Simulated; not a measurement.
# Relaxation around a Mg interstitial in BAs

A Mg interstitial in BAs, a crystal with space group F4̄3m: charge state +1, in a supercell of 55 atoms whose total spin moment was set to 1 μB. The atoms were relaxed with r²SCAN.

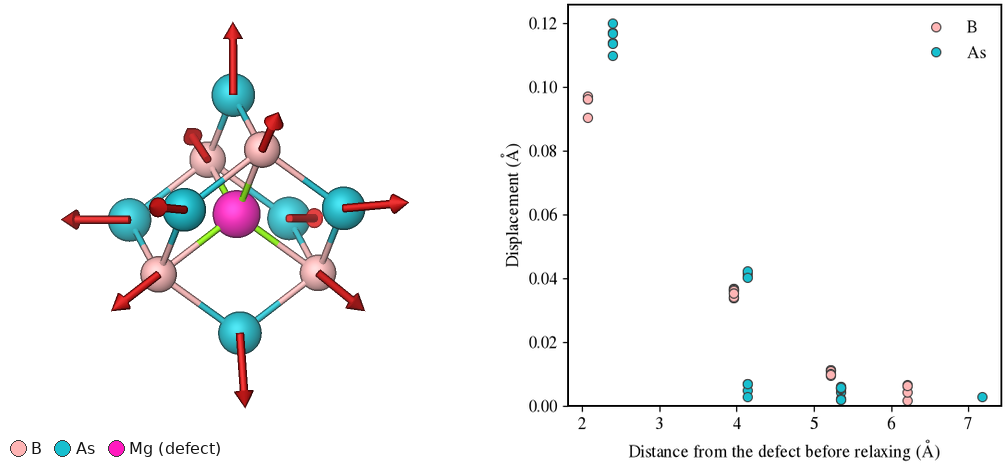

Left: the surroundings of the defect before relaxing, with arrows 13 times as long as the displacements. Right: how far each other atom moves.

The nearest neighbours of the Mg atom are four B. Their distance from it grows from 2.07 to 2.17 Å on average. The largest displacement of another atom is 0.12 Å; beyond 5.1 Å, half the shortest distance between a defect and its periodic image, no atom moves by more than 0.02 Å.

The run (relaxation of atoms, r2SCAN, spin-polarised, MgB27As27, 55 atoms, charge +1, k-mesh 2×2×2, cutoff 500 eV) took 17 min on 4 threads of Arm Neoverse V1, shared host.
